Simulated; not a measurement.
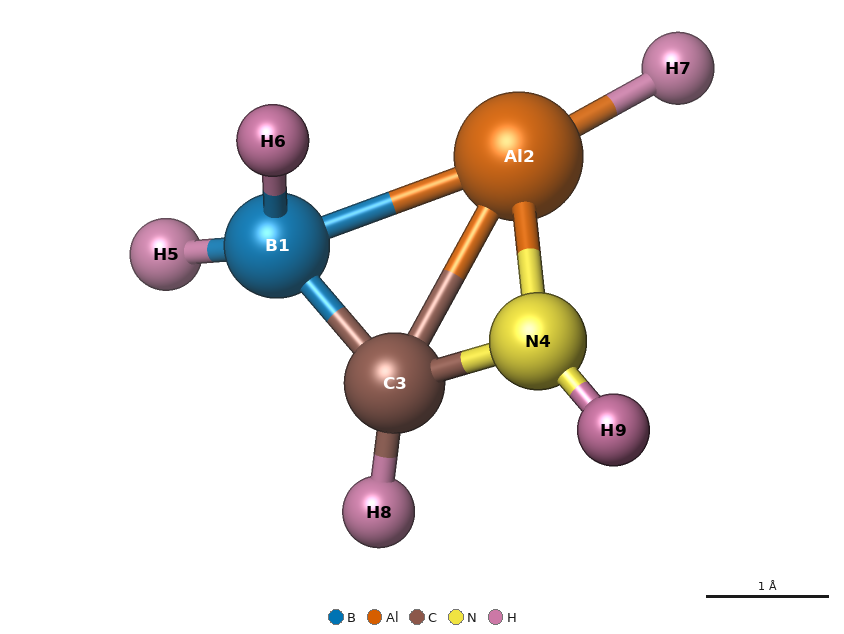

Orthographic view with a scale bar. The geometry was computed by an optimisation with PBE-D4/def2-SVP. No frequency run is at hand to confirm it as a minimum.

Write Cartesian coordinates in Å in the frame of the picture: x to the right, y up, z towards the viewer, origin at the mean of the atomic positions.

```xyz
9
CH5AlBN
B   -1.23   0.29  -0.25
Al   0.76   1.03  -0.30
C   -0.26  -0.84   0.13
N    0.92  -0.49   0.75
H   -2.14   0.22  -1.04
H   -1.26   1.16   0.65
H    2.07   1.75  -0.86
H   -0.39  -1.90  -0.19
H    1.54  -1.22   1.11
```

Cost: the run behind this (9 atoms in its input) took 31 s of wall time on 2 threads of AMD EPYC 9R45. The host was shared with other jobs. The program was a development build.
